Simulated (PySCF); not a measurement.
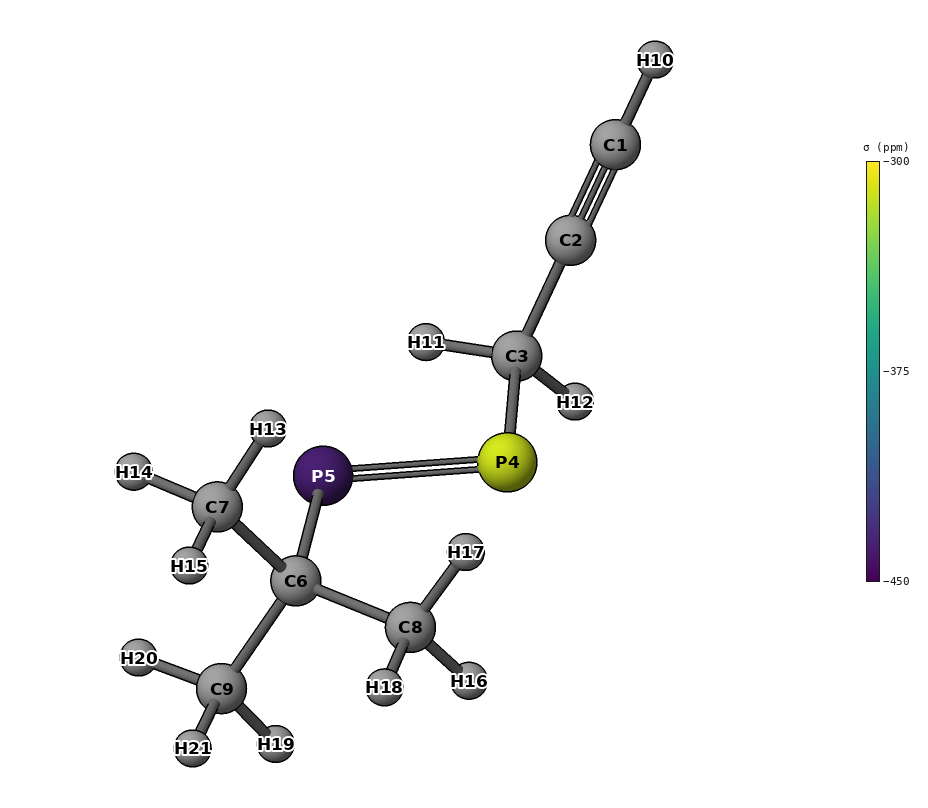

Atoms are coloured by their isotropic NMR shieldings (P only, the others grey). The geometry was computed by an optimisation with PBE0-D3(BJ)/def2-SVP. No frequency run is at hand to confirm it as a minimum. Properties computed with GIAO ωB97X-D/pcSseg-1 NMR shielding, non-relativistic, gas phase (PySCF 2.14.0).

List the isotropic NMR shieldings of the P atoms.

```json
{"atom": "P4", "σ (ppm)": "−311.3"}
{"atom": "P5", "σ (ppm)": "−436.8"}
```

The wB97X-D/pcSseg-1 NMR shielding run behind this (21 atoms in its input) took 57 s on one thread of Intel Xeon Platinum 8488C, with a peak memory of 1.4 GiB. The host was shared, so the time is rough.
